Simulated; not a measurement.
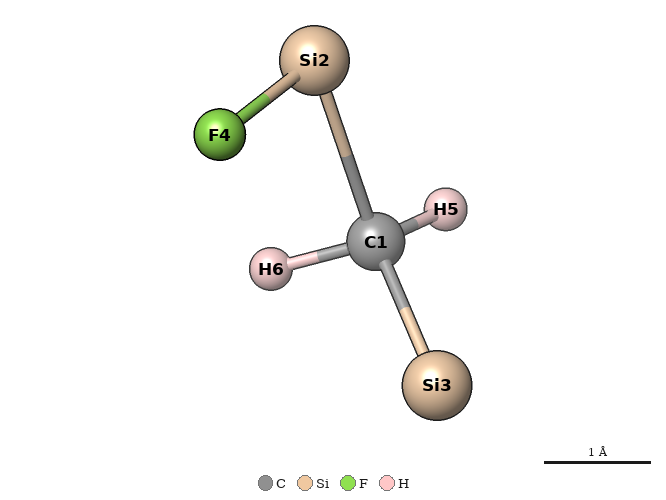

Orthographic view. Atoms fade into the background with distance from the viewer. Charge +1, singlet. The geometry was computed by an optimisation with PBE0-D4/def2-TZVP. No frequency run is at hand to confirm it as a minimum.

Write a Z-matrix (Å, degrees) in the order of the atom numbers, with these reference atoms: 2 to 1; 3 to 1, 2; 4 to 2, 1, 3; 5 to 1, 3, 2; 6 to 1, 5, 3.

```
C  
Si   1   2.040
Si   1   1.777   2   119.8
F    2   1.595   1    96.0   3   -47.0
H    1   1.098   3   115.1   2   128.2
H    1   1.108   5   109.7   3  -122.5
```

Timing: the PBE0-D4/def2-TZVP run behind this (6 atoms in its input) took 22 s of wall time on 2 threads of Arm Neoverse V2. The host was shared with other jobs. The program was a development build.
